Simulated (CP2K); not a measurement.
# 1,3-dioxolane: bond lengths and angles

1,3-dioxolane (C₃H₆O₂), its geometry optimised with PBE in CP2K. Hydrogen atoms carry no label.

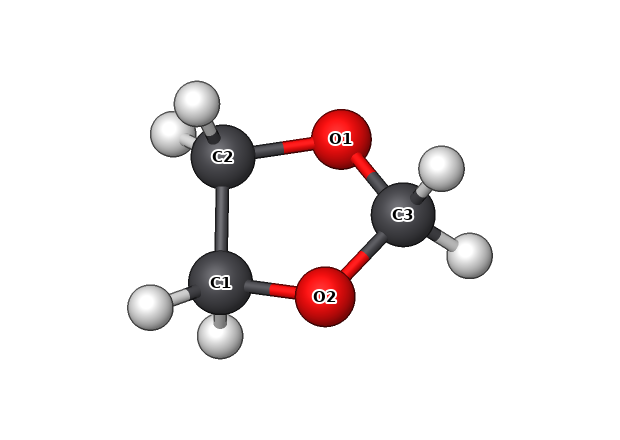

The atoms other than hydrogen don't lie in one plane. Among the bonds without hydrogen the shortest is an O–C bond with 1.433 Å, the longest a C–C bond with 1.520 Å.

| bond | length (Å) |
| --- | --- |
| C1–C2 | 1.520 |
| C1–O2 | 1.443 |
| C2–O1 | 1.441 |
| O1–C3 | 1.433 |
| C3–O2 | 1.438 |

| angle | degrees |
| --- | --- |
| C2–C1–O2 | 102.3 |
| C1–C2–O1 | 102.1 |
| C2–O1–C3 | 105.7 |
| O1–C3–O2 | 108.5 |
| C1–O2–C3 | 106.0 |

Run time: 94 s on 2 threads of Arm Neoverse V2, shared host (CP2K, relaxation, PBE, C3H6O2, 11 atoms, basis TZV2P-MOLOPT).
